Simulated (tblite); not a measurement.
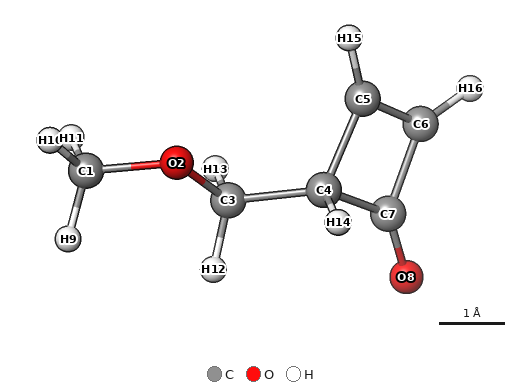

Figure 1. The starting structure (ball-and-stick view, seen at an oblique angle; atoms are numbered from 1 in the order of the input). Bond lengths as drawn: C–C 1.36 to 1.54 Å, C–H 1.09 to 1.10 Å and C–O 1.20 to 1.44 Å.

## Geometry relaxation of C6H8O2

System: C6H8O2, SMILES COC[C@@H]1C=CC1=O.
Method: GFN2-xTB geometry optimisation, gas phase (tblite 0.8.0).

## Output
```
step      E/eV     max force
  0    -679.49907    1.235
  1    -679.55296    1.244
  2    -679.57320    0.635
  3    -679.58182    0.366
  4    -679.58563    0.208
  5    -679.58761    0.111
  6    -679.58991    0.087
  7    -679.59092    0.094
  8    -679.59202    0.067
  9    -679.59253    0.047
 10    -679.59286    0.038
 11    -679.59286    0.038
 12    -679.59300    0.030
 13    -679.59338    0.052
 14    -679.59350    0.068
 15    -679.59368    0.058
 16    -679.59397    0.049
 17    -679.59408    0.034
 18    -679.59421    0.041
 19    -679.59434    0.038
 20    -679.59446    0.028
 21    -679.59456    0.023
 22    -679.59462    0.020
 23    -679.59465    0.018
 24    -679.59469    0.016
 25    -679.59473    0.017
 26    -679.59476    0.016
 27    -679.59479    0.017
 28    -679.59483    0.017
 29    -679.59490    0.023
 30    -679.59497    0.023
 31    -679.59502    0.021
 32    -679.59507    0.015
 33    -679.59510    0.016
 34    -679.59513    0.016
 35    -679.59516    0.014
 36    -679.59519    0.015
 37    -679.59521    0.014
 38    -679.59524    0.015
 39    -679.59528    0.017
 40    -679.59531    0.013
 41    -679.59533    0.010
 42    -679.59534    0.007
 43    -679.59535    0.008
 44    -679.59536    0.008
 45    -679.59537    0.008
 46    -679.59538    0.008
 47    -679.59539    0.008
 48    -679.59540    0.007
 49    -679.59540    0.009
 50    -679.59542    0.010
 51    -679.59543    0.012
 52    -679.59544    0.009
 53    -679.59545    0.010
 54    -679.59547    0.010
 55    -679.59549    0.011
 56    -679.59550    0.011
 57    -679.59552    0.010
 58    -679.59553    0.011
 59    -679.59555    0.009
 60    -679.59556    0.010
 61    -679.59558    0.013
 62    -679.59560    0.017
 63    -679.59563    0.020
 64    -679.59568    0.022
 65    -679.59573    0.021
 66    -679.59578    0.016
 67    -679.59581    0.020
 68    -679.59584    0.019
 69    -679.59587    0.016
 70    -679.59589    0.016
 71    -679.59591    0.010
 72    -679.59592    0.009
 73    -679.59592    0.007
 74    -679.59593    0.005
 75    -679.59593    0.004
 76    -679.59593    0.005
 77    -679.59593    0.003
```

## Trajectory as extended XYZ (Å, eV, eV/Å), 12 frames, from step=0 to step=77
```
16
Properties=species:S:1:pos:R:3:forces:R:3 step=0 energy=-679.49907
C     2.7133   -0.5428   -0.0681   -0.7000   0.5240  -0.0240
O     1.5712    0.3186   -0.2152    0.5250  -0.8400   0.1010
C     0.3979   -0.4300   -0.5021    0.1410   0.7730  -0.0750
C    -0.7682    0.5587   -0.6572    0.1240  -0.2290   0.5820
C    -1.3258    1.1620    0.6459   -0.5950  -0.2490  -0.5570
C    -2.5491    0.5859    0.5004    0.6580   0.5660   0.7040
C    -2.1483   -0.1047   -0.7391   -1.1450  -0.4590  -0.0500
O    -2.7123   -0.8811   -1.4670    0.6320   0.3760   0.1760
H     2.8962   -1.0851   -0.9983    0.0010  -0.0930  -0.0140
H     3.5738    0.0766    0.1632   -0.0600   0.1700  -0.0150
H     2.5496   -1.2469    0.7538   -0.0050  -0.0590  -0.0560
H     0.5301   -0.9741   -1.4441   -0.0300  -0.1330  -0.0680
H     0.1964   -1.1520    0.3045   -0.0440   0.0740  -0.0320
H    -0.5943    1.2638   -1.4686    0.2340   0.0510   0.0910
H    -0.8848    1.8407    1.3745   -0.1590  -0.3930  -0.3610
H    -3.4533    0.6194    1.1126    0.4230  -0.0790  -0.4030
16
Properties=species:S:1:pos:R:3:forces:R:3 step=7 energy=-679.59092
C     2.6975   -0.5374   -0.0690   -0.0100  -0.0040  -0.0070
O     1.5823    0.3051   -0.2103   -0.0410  -0.0210  -0.0230
C     0.4022   -0.4099   -0.5042    0.0090  -0.0660   0.0250
C    -0.7710    0.5488   -0.6444    0.0150   0.0900   0.0230
C    -1.3317    1.1636    0.6220   -0.0270  -0.0340   0.0760
C    -2.5410    0.5917    0.5221    0.0380  -0.0140  -0.0470
C    -2.1745   -0.1108   -0.7211   -0.0260  -0.0300  -0.0470
O    -2.6898   -0.8800   -1.4758    0.0030  -0.0290  -0.0070
H     2.8951   -1.0945   -0.9942   -0.0100   0.0110   0.0170
H     3.5510    0.0979    0.1588   -0.0350   0.0260  -0.0040
H     2.5502   -1.2567    0.7476    0.0030   0.0120  -0.0140
H     0.5222   -0.9739   -1.4427   -0.0070   0.0090  -0.0150
H     0.1939   -1.1367    0.2975   -0.0060  -0.0170   0.0410
H    -0.5685    1.2628   -1.4432    0.0440   0.0350  -0.0130
H    -0.8832    1.8168    1.3467    0.0520   0.0180  -0.0250
H    -3.4422    0.6222    1.1055   -0.0010   0.0130   0.0220
16
Properties=species:S:1:pos:R:3:forces:R:3 step=14 energy=-679.59350
C     2.6940   -0.5361   -0.0701   -0.0110   0.0100  -0.0010
O     1.5758    0.3017   -0.2124   -0.0160  -0.0080  -0.0040
C     0.3970   -0.4153   -0.5020    0.0130  -0.0180   0.0010
C    -0.7705    0.5513   -0.6445    0.0240   0.0290   0.0190
C    -1.3295    1.1596    0.6245   -0.0210   0.0000   0.0150
C    -2.5395    0.5903    0.5203    0.0110   0.0090  -0.0150
C    -2.1742   -0.1087   -0.7253   -0.0030  -0.0490  -0.0470
O    -2.6839   -0.8847   -1.4777    0.0070   0.0200   0.0190
H     2.8941   -1.0935   -0.9939   -0.0030   0.0080   0.0030
H     3.5419    0.1064    0.1574   -0.0120   0.0130  -0.0050
H     2.5503   -1.2548    0.7468    0.0010   0.0060   0.0000
H     0.5160   -0.9756   -1.4425   -0.0140  -0.0260   0.0000
H     0.1904   -1.1398    0.3031   -0.0170  -0.0020  -0.0010
H    -0.5561    1.2695   -1.4369    0.0210   0.0100  -0.0100
H    -0.8744    1.8160    1.3417    0.0260   0.0010   0.0130
H    -3.4390    0.6224    1.1067   -0.0050  -0.0020   0.0130
16
Properties=species:S:1:pos:R:3:forces:R:3 step=21 energy=-679.59456
C     2.6911   -0.5320   -0.0706   -0.0080   0.0040  -0.0070
O     1.5682    0.2976   -0.2151   -0.0110  -0.0050  -0.0030
C     0.3913   -0.4219   -0.5017    0.0060  -0.0110   0.0090
C    -0.7676    0.5541   -0.6456    0.0100   0.0070   0.0040
C    -1.3264    1.1596    0.6255    0.0150  -0.0070   0.0010
C    -2.5370    0.5924    0.5172    0.0030   0.0030   0.0080
C    -2.1703   -0.1050   -0.7297   -0.0190   0.0030  -0.0120
O    -2.6781   -0.8845   -1.4790   -0.0050   0.0010  -0.0090
H     2.8933   -1.0884   -0.9941    0.0120  -0.0080  -0.0010
H     3.5335    0.1185    0.1546   -0.0050   0.0000   0.0000
H     2.5515   -1.2498    0.7477    0.0100   0.0030   0.0010
H     0.5053   -0.9907   -1.4385    0.0030   0.0120   0.0020
H     0.1789   -1.1427    0.3054    0.0020   0.0080   0.0170
H    -0.5411    1.2731   -1.4341   -0.0050   0.0000  -0.0070
H    -0.8653    1.8094    1.3463   -0.0050  -0.0140  -0.0060
H    -3.4348    0.6192    1.1069   -0.0040   0.0040   0.0020
16
Properties=species:S:1:pos:R:3:forces:R:3 step=28 energy=-679.59483
C     2.6908   -0.5309   -0.0721    0.0020   0.0050   0.0030
O     1.5659    0.2957   -0.2165    0.0000   0.0010  -0.0040
C     0.3889   -0.4244   -0.4994    0.0140  -0.0030   0.0010
C    -0.7678    0.5536   -0.6471    0.0080   0.0030   0.0090
C    -1.3249    1.1564    0.6257    0.0080   0.0060  -0.0070
C    -2.5369    0.5925    0.5159    0.0030   0.0060   0.0100
C    -2.1720   -0.1025   -0.7332   -0.0160   0.0020   0.0020
O    -2.6808   -0.8805   -1.4833   -0.0060   0.0040  -0.0100
H     2.8972   -1.0892   -0.9938   -0.0040   0.0040  -0.0010
H     3.5295    0.1241    0.1525    0.0130   0.0030  -0.0020
H     2.5559   -1.2472    0.7480   -0.0010  -0.0030   0.0040
H     0.5032   -0.9940   -1.4354   -0.0030  -0.0130   0.0110
H     0.1763   -1.1401    0.3127    0.0020   0.0040  -0.0120
H    -0.5382    1.2728   -1.4349   -0.0050  -0.0060   0.0040
H    -0.8614    1.8019    1.3486   -0.0060  -0.0120  -0.0040
H    -3.4333    0.6207    1.1076   -0.0080  -0.0020  -0.0030
16
Properties=species:S:1:pos:R:3:forces:R:3 step=35 energy=-679.59516
C     2.6937   -0.5271   -0.0730    0.0000  -0.0020  -0.0040
O     1.5659    0.2953   -0.2205   -0.0040  -0.0030  -0.0020
C     0.3888   -0.4282   -0.4966   -0.0080   0.0000  -0.0010
C    -0.7681    0.5501   -0.6479   -0.0070  -0.0040   0.0050
C    -1.3234    1.1514    0.6260   -0.0070   0.0000   0.0050
C    -2.5381    0.5936    0.5151    0.0010  -0.0030  -0.0070
C    -2.1772   -0.0978   -0.7374    0.0090  -0.0020   0.0050
O    -2.6909   -0.8670   -1.4933   -0.0040   0.0050  -0.0030
H     2.9009   -1.0877   -0.9928   -0.0010  -0.0040  -0.0070
H     3.5318    0.1305    0.1478   -0.0020   0.0040  -0.0010
H     2.5623   -1.2415    0.7495   -0.0050   0.0050   0.0040
H     0.5007   -1.0074   -1.4268    0.0050   0.0020   0.0000
H     0.1758   -1.1368    0.3212    0.0090  -0.0010   0.0010
H    -0.5378    1.2696   -1.4354    0.0060  -0.0060   0.0110
H    -0.8566    1.7889    1.3531    0.0010   0.0060   0.0010
H    -3.4354    0.6231    1.1062    0.0080   0.0020  -0.0090
16
Properties=species:S:1:pos:R:3:forces:R:3 step=42 energy=-679.59534
C     2.6941   -0.5247   -0.0756    0.0030   0.0000   0.0020
O     1.5650    0.2951   -0.2251    0.0020   0.0010   0.0000
C     0.3890   -0.4324   -0.4940   -0.0030   0.0010   0.0010
C    -0.7675    0.5454   -0.6449   -0.0030   0.0000  -0.0030
C    -1.3230    1.1478    0.6285   -0.0060  -0.0040   0.0010
C    -2.5388    0.5931    0.5146   -0.0050   0.0000  -0.0050
C    -2.1790   -0.0961   -0.7392    0.0060   0.0030   0.0010
O    -2.6978   -0.8555   -1.5015    0.0040   0.0010   0.0000
H     2.9011   -1.0886   -0.9937    0.0000  -0.0020   0.0040
H     3.5307    0.1355    0.1426    0.0040   0.0020  -0.0050
H     2.5634   -1.2348    0.7508    0.0020  -0.0030  -0.0020
H     0.5007   -1.0148   -1.4221   -0.0060   0.0000   0.0000
H     0.1808   -1.1377    0.3276    0.0040  -0.0060   0.0020
H    -0.5328    1.2654   -1.4302    0.0020   0.0040  -0.0020
H    -0.8556    1.7854    1.3555   -0.0040   0.0010   0.0000
H    -3.4381    0.6257    1.1018    0.0000   0.0020   0.0040
16
Properties=species:S:1:pos:R:3:forces:R:3 step=49 energy=-679.59540
C     2.6952   -0.5239   -0.0764    0.0010  -0.0030  -0.0010
O     1.5650    0.2944   -0.2268    0.0070   0.0030  -0.0020
C     0.3887   -0.4339   -0.4925    0.0040   0.0010   0.0010
C    -0.7676    0.5446   -0.6431    0.0010  -0.0040  -0.0040
C    -1.3245    1.1466    0.6296   -0.0010   0.0000  -0.0010
C    -2.5406    0.5934    0.5135   -0.0010   0.0010   0.0000
C    -2.1795   -0.0949   -0.7406    0.0050  -0.0010   0.0020
O    -2.6978   -0.8522   -1.5053    0.0010   0.0010   0.0020
H     2.9015   -1.0907   -0.9929   -0.0010  -0.0010  -0.0010
H     3.5320    0.1375    0.1382   -0.0040  -0.0030  -0.0030
H     2.5659   -1.2326    0.7515    0.0040   0.0030   0.0020
H     0.4977   -1.0169   -1.4205   -0.0010   0.0000  -0.0020
H     0.1843   -1.1392    0.3300   -0.0080   0.0000   0.0030
H    -0.5304    1.2648   -1.4277    0.0000   0.0030   0.0000
H    -0.8581    1.7845    1.3568   -0.0010   0.0020   0.0050
H    -3.4395    0.6274    1.1013   -0.0060  -0.0020  -0.0020
16
Properties=species:S:1:pos:R:3:forces:R:3 step=56 energy=-679.59550
C     2.6985   -0.5250   -0.0794   -0.0030   0.0020  -0.0010
O     1.5674    0.2921   -0.2312   -0.0020   0.0030   0.0070
C     0.3888   -0.4353   -0.4898    0.0020   0.0020   0.0010
C    -0.7666    0.5447   -0.6391    0.0000   0.0020   0.0010
C    -1.3276    1.1455    0.6327    0.0020   0.0040   0.0010
C    -2.5441    0.5941    0.5114    0.0030  -0.0030   0.0020
C    -2.1785   -0.0933   -0.7418   -0.0080   0.0020  -0.0080
O    -2.6957   -0.8479   -1.5099    0.0010  -0.0080  -0.0020
H     2.9017   -1.0975   -0.9930   -0.0010  -0.0040   0.0040
H     3.5349    0.1393    0.1273    0.0010  -0.0020  -0.0060
H     2.5745   -1.2269    0.7550   -0.0040   0.0000  -0.0060
H     0.4926   -1.0200   -1.4176    0.0020  -0.0030   0.0030
H     0.1845   -1.1385    0.3347    0.0040   0.0040   0.0010
H    -0.5273    1.2660   -1.4222   -0.0020   0.0020   0.0040
H    -0.8652    1.7832    1.3625    0.0050   0.0000   0.0030
H    -3.4454    0.6285    1.0956   -0.0010  -0.0010  -0.0040
16
Properties=species:S:1:pos:R:3:forces:R:3 step=63 energy=-679.59563
C     2.7008   -0.5260   -0.0841    0.0010   0.0000   0.0000
O     1.5701    0.2920   -0.2339   -0.0040  -0.0100  -0.0090
C     0.3893   -0.4347   -0.4851    0.0000  -0.0020   0.0030
C    -0.7657    0.5460   -0.6346    0.0090   0.0120   0.0130
C    -1.3320    1.1442    0.6368    0.0040  -0.0050   0.0010
C    -2.5486    0.5944    0.5074    0.0000   0.0020   0.0000
C    -2.1772   -0.0913   -0.7450   -0.0060   0.0020  -0.0050
O    -2.6905   -0.8463   -1.5155    0.0050  -0.0020   0.0010
H     2.8974   -1.1092   -0.9922   -0.0150   0.0040  -0.0090
H     3.5398    0.1391    0.1079    0.0080   0.0010   0.0040
H     2.5828   -1.2198    0.7577   -0.0050   0.0020   0.0060
H     0.4884   -1.0245   -1.4104    0.0040   0.0070   0.0060
H     0.1875   -1.1343    0.3433    0.0020   0.0090  -0.0010
H    -0.5239    1.2717   -1.4130    0.0010  -0.0080  -0.0020
H    -0.8713    1.7792    1.3711   -0.0080  -0.0130  -0.0110
H    -3.4545    0.6285    1.0846    0.0050   0.0020   0.0020
16
Properties=species:S:1:pos:R:3:forces:R:3 step=70 energy=-679.59589
C     2.7045   -0.5281   -0.0937   -0.0060   0.0030  -0.0010
O     1.5764    0.2938   -0.2416   -0.0060   0.0040   0.0020
C     0.3912   -0.4317   -0.4740   -0.0030   0.0010   0.0000
C    -0.7631    0.5493   -0.6249    0.0000   0.0010  -0.0030
C    -1.3408    1.1388    0.6445    0.0020   0.0030  -0.0040
C    -2.5582    0.5955    0.4977    0.0020   0.0030  -0.0010
C    -2.1741   -0.0867   -0.7530    0.0070  -0.0100   0.0100
O    -2.6767   -0.8452   -1.5270    0.0010   0.0060  -0.0010
H     2.8788   -1.1296   -0.9944    0.0050  -0.0010   0.0010
H     3.5514    0.1347    0.0714    0.0000  -0.0040  -0.0020
H     2.5956   -1.2039    0.7641   -0.0020  -0.0020  -0.0030
H     0.4817   -1.0308   -1.3941   -0.0010  -0.0010   0.0030
H     0.1948   -1.1218    0.3634    0.0020   0.0010   0.0000
H    -0.5150    1.2793   -1.3969    0.0030   0.0000  -0.0050
H    -0.8842    1.7655    1.3877   -0.0080  -0.0040   0.0050
H    -3.4698    0.6298    1.0659    0.0020   0.0000  -0.0010
16
Properties=species:S:1:pos:R:3:forces:R:3 step=77 energy=-679.59593
C     2.7050   -0.5282   -0.0964    0.0010   0.0000  -0.0010
O     1.5774    0.2944   -0.2437    0.0010   0.0020   0.0000
C     0.3914   -0.4312   -0.4709    0.0000   0.0010   0.0000
C    -0.7622    0.5501   -0.6228   -0.0010  -0.0010  -0.0020
C    -1.3428    1.1382    0.6461    0.0000  -0.0010   0.0010
C    -2.5599    0.5954    0.4956   -0.0010   0.0010  -0.0010
C    -2.1726   -0.0860   -0.7544    0.0010   0.0000   0.0010
O    -2.6735   -0.8434   -1.5306    0.0000   0.0000  -0.0020
H     2.8756   -1.1345   -0.9946    0.0010  -0.0010  -0.0020
H     3.5538    0.1335    0.0619    0.0000   0.0010   0.0020
H     2.5983   -1.1999    0.7647   -0.0010  -0.0020   0.0000
H     0.4796   -1.0333   -1.3892   -0.0010  -0.0020   0.0000
H     0.1967   -1.1185    0.3690    0.0000   0.0010   0.0020
H    -0.5122    1.2801   -1.3943    0.0000   0.0010   0.0000
H    -0.8892    1.7618    1.3936    0.0000   0.0030   0.0010
H    -3.4730    0.6301    1.0611    0.0000  -0.0020   0.0010
```

This output came from the following input.

## Input
```
{"job": {"xc": "GFN2-xTB", "basis": "xTB", "kind": "relax"}, "charge": 0, "multiplicity": 1}
C      2.713300    -0.542800    -0.068100
O      1.571200     0.318600    -0.215200
C      0.397900    -0.430000    -0.502100
C     -0.768200     0.558700    -0.657200
C     -1.325800     1.162000     0.645900
C     -2.549100     0.585900     0.500400
C     -2.148300    -0.104700    -0.739100
O     -2.712300    -0.881100    -1.467000
H      2.896200    -1.085100    -0.998300
H      3.573800     0.076600     0.163200
H      2.549600    -1.246900     0.753800
H      0.530100    -0.974100    -1.444100
H      0.196400    -1.152000     0.304500
H     -0.594300     1.263800    -1.468600
H     -0.884800     1.840700     1.374500
H     -3.453300     0.619400     1.112600
```

The first line tells a small driver script what to run in tblite; the rest is the geometry in Å.

Launch command:
```bash
OMP_NUM_THREADS=1 python <driver script> task.json out
```

## Summary

```tsv
quantity	value
outcome	converged
total energy	−679.5959 eV
hardware	1 CPU thread, shared host
peak memory	0.18 GiB
```

Cost: the GFN2-xTB geometry optimisation behind this (16 atoms in its input) took 0.44 s of wall time on one thread of Arm Neoverse V1. The machine was shared with other jobs.
